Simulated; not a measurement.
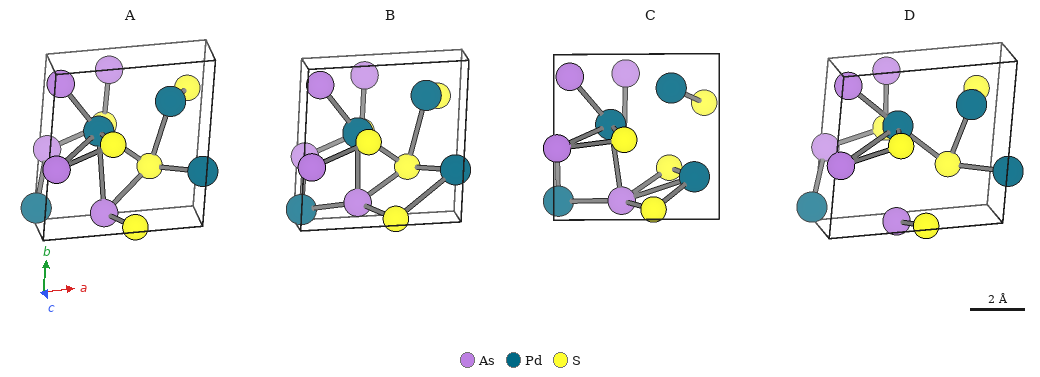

4 geometries from one relaxation of an amorphous cell of composition AsPdS (coarse preliminary run), in shuffled order. A ball-and-stick model of the cell of the calculation, seen along the c axis.

Case: atoms packed at random at 1.16 times the crystal's volume.

The calculation used DFT PBE, scalar-relativistic, plane waves, PAW. (plane-wave cutoff 420 eV; k-point mesh 2 × 2 × 2; occupations gaussian; smearing width 0.1 eV; mesh shifted by (0.5, 0.5, 0.5); no spin polarisation; cell and atoms relaxed; force threshold 0.04 eV/Å; at most 70 steps)

Q: Order the frames from highest to lowest energy.

A: C, B, A, D. They are steps 0, 5, 9, 22, at +376 meV per atom, +96.1 meV per atom, +34.4 meV per atom relative to the last. The atom that moves furthest relative to the cell is a Pd atom (1.32 Å along [3 0 −1]). By element the largest moves are Pd 1.32 Å, S 0.78 Å, As 0.67 Å. The drawn cell changes as follows: a 6.165 → 6.495 Å (+5.4 %), b 6.169 → 6.063 Å (−1.7 %), c 6.675 → 6.345 Å (−5.0 %), α 87.6° → 99.5°, β 92.3° → 82.8°, γ 89.7° → 79.9°; the volume changes by −5.5 %. Near-neighbour distances that change, for instance: Pd–S 2.464 → 4.141 Å, As–Pd 2.974 → 4.560 Å, As–Pd 2.860 → 4.248 Å, S–S 2.853 → 4.178 Å. New bonds form: As–Pd (3.38 → 2.56 Å), As–Pd (3.79 → 2.59 Å), Pd–S (3.38 → 2.45 Å), Pd–S (3.49 → 2.51 Å). Bonds break: Pd–S (2.46 → 4.14 Å). Among the angles between lasting bonds that change: As–Pd–S 119.7° → 167.8°, As–Pd–S 170.4° → 126.6°, Pd–As–Pd 66.3° → 110.0°. The energy falls by 376 meV per atom in 19 accepted moves (22 points after the start). The largest force component goes from 1.7 to 0.015 eV/Å. Pressure: −4.96 GPa at the start and 0.13 GPa at the end. The line search rejected the trial steps at points 18, 20 of the run. At 1 point the geometry stayed and the basis and grid were re-selected for the new cell (energy shift of 0.9 meV per atom at most each time). Cost: 3 min on 2 threads of Arm Neoverse V2 (shared host), peak memory 0.67 GiB.

Limits of the set-up: the periodic images lie only 6.2 Å apart, so the values are limited by the cell's size.
